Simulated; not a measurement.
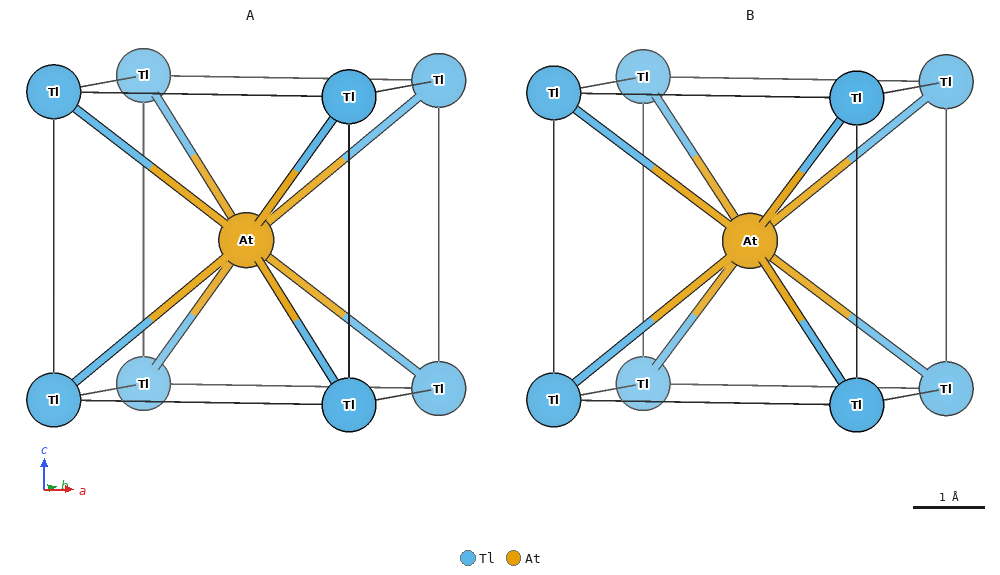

Two geometries of solid TlAt (built on the CsCl type): one is the relaxed structure, the other was perturbed away from it. A ball-and-stick model of the cell of the calculation, seen from a free direction.

These are results of an electronic-structure code, DFT PBE, scalar-relativistic, plane waves, PAW, not measurements. (plane-wave cutoff 600 eV; k-point mesh 6 × 6 × 6; occupations gaussian; smearing width 0.05 eV; no spin polarisation)

**Which one is perturbed?**

Structure B is the perturbed one. The cell is strained by +2.6 % along a and −0.4 % across it (volume +1.9 %), the atoms keeping their fractional coordinates. No relaxation follows. The energy rises by 3.1 meV per atom. Pressure: −0.2 GPa before, −0.4 GPa after. The principal stresses (compression positive) are −0.8 GPa along a and −0.2 GPa across it. All forces vanish by symmetry. Some distances before and after: At–Tl 3.791 → 3.816 Å. The space group (tolerance 0.01 Å) goes from Pm-3m (No. 221) to P4/mmm (No. 123).

Limits of the set-up: the cutoff lies below the recommended one.

Cost: of two timed runs behind this (PBE single point; inputs of 2 atoms), the shorter took 1.8 s of wall time and the longer 3.2 s, on 2 threads of Arm Neoverse V2. The hosts were shared with other jobs. The program was a development build.
